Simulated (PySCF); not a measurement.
# C₄H₆B (charge +1): excited-state calculation

C₄H₆B, charge +1, SMILES Bc1c[c+]1C, computed with TDA PBE0/def2-SVPD, vertical, gas phase, core orbitals frozen in the response (PySCF 2.14.0).

The geometry comes from this level: GFN2-xTB. It belongs to a series of runs on one base structure; here: PBE0/def2-SVPD; 1 states, TDA.

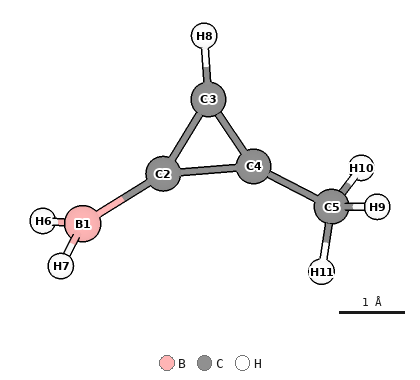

*The input geometry (ball-and-stick view, seen at a tilt; atoms are numbered from 1 in the order of the input).*

### Input
```
{"job": {"kind": "uv", "xc": "PBE0", "basis": "def2-SVPD", "nstates": 1, "ntriplets": 2, "tda": true}, "charge": 1, "multiplicity": 1}
B      2.159034    -0.476740     0.041591
C      0.871424     0.261008     0.006869
C      0.132085     1.446164    -0.025295
C     -0.553288     0.275470    -0.017835
C     -1.766104    -0.488137    -0.023592
H      2.633397    -0.754926     1.067835
H      2.670189    -0.785920    -0.957712
H      0.176482     2.511101    -0.041417
H     -2.354056    -0.227356    -0.908271
H     -2.378711    -0.197345     0.834641
H     -1.585028    -1.560649    -0.002779
```

The first line tells a small driver script what to run in PySCF; the rest is the geometry in Å.

Run on 1 CPU thread, shared host.

Launch command:
```bash
OMP_NUM_THREADS=1 python <driver script> task.json out
```

### Output
```
coarse grid: 9152 points
cycle   1  E = -180.1134904351  dE =  9.212e-01  |g| = 2.495e-01  |ddm| = 5.479e+00
cycle   2  E = -180.1154798967  dE = -1.989e-03  |g| = 2.633e-01  |ddm| = 1.093e+00
cycle   3  E = -180.1346026683  dE = -1.912e-02  |g| = 3.271e-02  |ddm| = 4.569e-01
cycle   4  E = -180.1347515402  dE = -1.489e-04  |g| = 2.253e-02  |ddm| = 8.780e-02
cycle   5  E = -180.1348806054  dE = -1.291e-04  |g| = 3.988e-03  |ddm| = 4.481e-02
cycle   6  E = -180.1348848185  dE = -4.213e-06  |g| = 3.332e-04  |ddm| = 7.547e-03
final grid: 88272 points
cycle   7  E = -180.1630003317  dE = -2.248e-05  |g| = 4.837e-03  |ddm| = 5.495e-02
cycle   8  E = -180.1630014550  dE = -1.123e-06  |g| = 4.533e-03  |ddm| = 1.750e-02
cycle   9  E = -180.1630070204  dE = -5.565e-06  |g| = 7.416e-04  |ddm| = 7.444e-03
cycle  10  E = -180.1630071578  dE = -1.374e-07  |g| = 1.626e-04  |ddm| = 1.339e-03
cycle  11  E = -180.1630071643  dE = -6.503e-09  |g| = 3.013e-05  |ddm| = 3.034e-04
cycle  12  E = -180.1630071646  dE = -2.712e-10  |g| = 5.433e-06  |ddm| = 6.868e-05
```

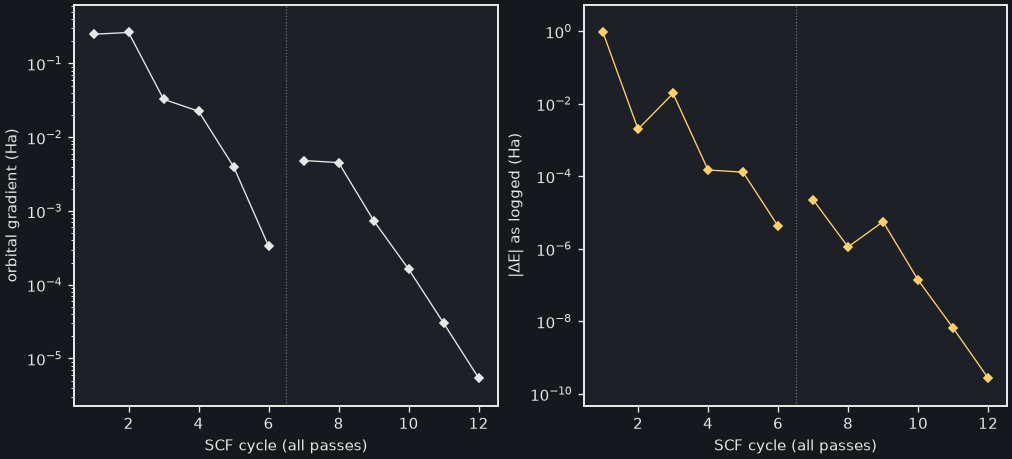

*Convergence of the self-consistent field: orbital gradient and size of the energy change against the SCF cycle. The dotted line marks the change from a coarse to the final integration grid.*

The first 6 cycles use a coarse grid, the final grid takes over at cycle 7, and the field converges after 12 cycles in all.

```
converged SCF energy = -180.1630071646

Static polarisability (au): isotropic 51.717, principal 36.963 48.935 69.251

Singlet excitations
state   eV       nm        f      main configurations
  1   6.0385    205.3   0.00001   H->L 0.96

Triplet excitations (Tamm-Dancoff, eV): 5.2613 5.7679
```

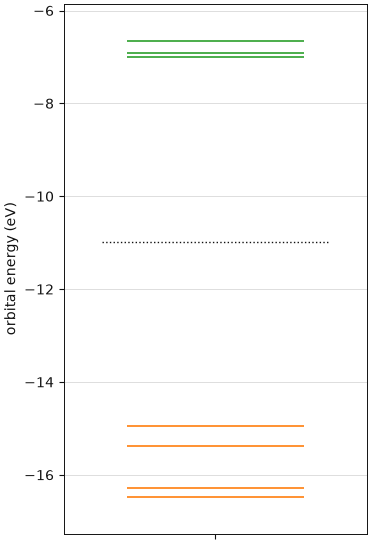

*Orbital energies near the frontier; the dotted line parts filled from empty levels, and levels within 0.02 eV of each other stand side by side.*

Highest filled −14.95 eV, lowest empty −7.00 eV, 7.95 eV apart.

### Results in brief

- outcome: converged
- total energy: −180.163007 hartree
- HOMO: −14.95 eV
- LUMO: −7.00 eV
- mean polarisability: 51.72 a.u.
- lowest singlet excitation: 6.04 eV
- wall time: 6.8 s
- peak memory: 0.58 GiB

### Remarks

Settings chosen away from the usual ones: PBE0/def2-SVPD; 1 states, TDA.

Hardware: one thread of Arm Neoverse V2. The machine was shared with other jobs.
